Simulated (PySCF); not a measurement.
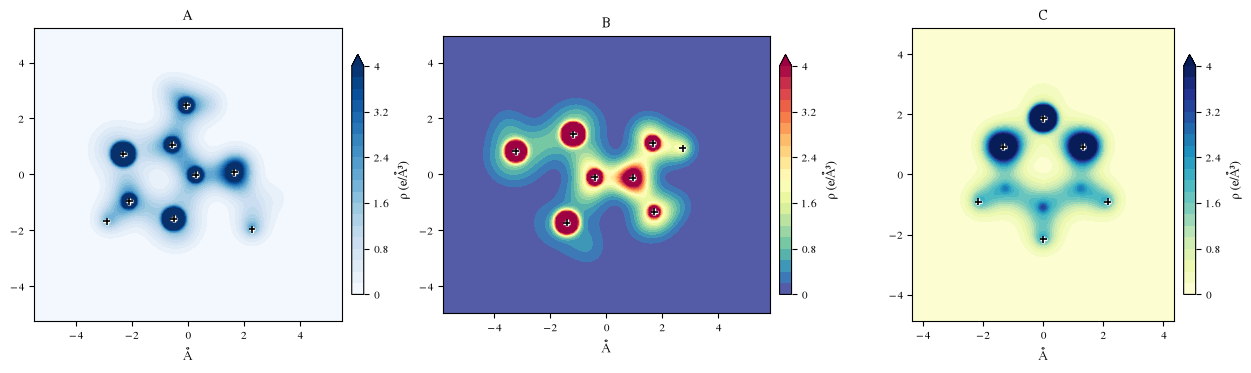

The electron density of 3 systems, each on a plane through atoms (crosses mark nuclei in the plane).

Computed with PySCF, PBE0/pcSseg-1, SCF density, gas phase, non-relativistic.

System 1: C3H8O2Si, the plane of atoms O3, Si4 and O5. Geometry: GFN2-xTB.

```yaml
atoms:
  - { symbol: C, position_ang: [1.1775, 0.0680, -0.3099] }
  - { symbol: C, position_ang: [0.3505, 1.3236, -0.0525] }
  - { symbol: O, position_ang: [-0.9942, 1.1598, -0.4121] }
  - { symbol: Si, position_ang: [-1.7876, -0.2496, -0.1916] }
  - { symbol: O, position_ang: [-0.6960, -1.4104, 0.1612] }
  - { symbol: C, position_ang: [0.6327, -1.1108, 0.4898] }
  - { symbol: H, position_ang: [1.1214, -0.1757, -1.3725] }
  - { symbol: H, position_ang: [2.2163, 0.2491, -0.0347] }
  - { symbol: H, position_ang: [0.4100, 1.5940, 1.0104] }
  - { symbol: H, position_ang: [0.7375, 2.1609, -0.6439] }
  - { symbol: H, position_ang: [-2.6930, -0.1019, 0.9447] }
  - { symbol: H, position_ang: [-2.3941, -0.6039, -1.4620] }
  - { symbol: H, position_ang: [1.2202, -2.0132, 0.2875] }
  - { symbol: H, position_ang: [0.6981, -0.8904, 1.5635] }
```

System 2: C6H10NPS, the plane of atoms C1, C2 and P3. Geometry: GFN2-xTB.

```xyz
19

C     1.9263   -1.1976   -0.3547
C     1.4583    0.2021   -0.0839
P     2.6305    1.5146    0.1600
C     1.4277    2.7071    0.3022
S    -0.2140    2.2321    0.2160
C     0.1348    0.5325   -0.0512
N    -0.9042   -0.3697   -0.2292
C    -1.1413   -1.2881    0.8696
C    -2.1296    0.1887   -0.7549
H     2.0952   -1.7408    0.5764
H     2.8684   -1.1737   -0.8990
H     1.1846   -1.7349   -0.9425
H     1.6133    3.7571    0.4408
H    -1.6979   -0.8117    1.6883
H    -1.7216   -2.1332    0.4985
H    -0.1947   -1.6525    1.2574
H    -2.6506    0.8227   -0.0237
H    -2.7902   -0.6297   -1.0396
H    -1.9047    0.7845   -1.6379
```

System 3: C3H11NP2Si (SMILES CN(C)/C([SiH3])=P/P), the plane of atoms N2, C4 and P6. Geometry: GFN2-xTB.

| atom | x (Å) | y (Å) | z (Å) |
| --- | --- | --- | --- |
| C | -1.2425 | 1.8614 | -0.1852 |
| N | -1.0034 | 0.4443 | -0.1288 |
| C | -2.1353 | -0.4330 | -0.2817 |
| C | 0.2667 | 0.0002 | -0.0236 |
| Si | 0.6318 | -1.8363 | 0.3561 |
| P | 1.5322 | 1.1729 | -0.0709 |
| P | 3.2472 | -0.1180 | -0.0536 |
| H | -2.3098 | 2.0674 | -0.2050 |
| H | -0.7957 | 2.3487 | 0.6867 |
| H | -0.7667 | 2.2929 | -1.0734 |
| H | -1.8583 | -1.3207 | -0.8486 |
| H | -2.5347 | -0.7478 | 0.6883 |
| H | -2.9232 | 0.0860 | -0.8269 |
| H | 1.0762 | -2.4921 | -0.8736 |
| H | -0.5987 | -2.4641 | 0.8538 |
| H | 1.6133 | -1.9306 | 1.4391 |
| H | 4.0619 | 0.8274 | -0.6687 |
| H | 3.7302 | 0.2477 | 1.2044 |

> Match each panel to its system.

Panel A is system 2, C6H10NPS: the plane holds C, P, S, N and H. C–C (1.36 Å): ρ is about 2.2 e/Å³ halfway. Panel B is system 3, C3H11NP2Si: the plane holds C, N, Si, P and H. C–N (1.35 Å): the density is about 2.3 e/Å³ at the midpoint. Panel C is system 1, C3H8O2Si: the plane holds O, Si and H. Si–O (1.63 Å): the density is about 1.2 e/Å³ at the midpoint.

Time and hardware: 3 timed runs behind this (PBE0/pcSseg-1 NMR shielding; inputs of 14 to 19 atoms) took 16 to 63 s of wall time each, on one thread of Arm Neoverse V1 or Arm Neoverse V2. The hosts were shared with other jobs.
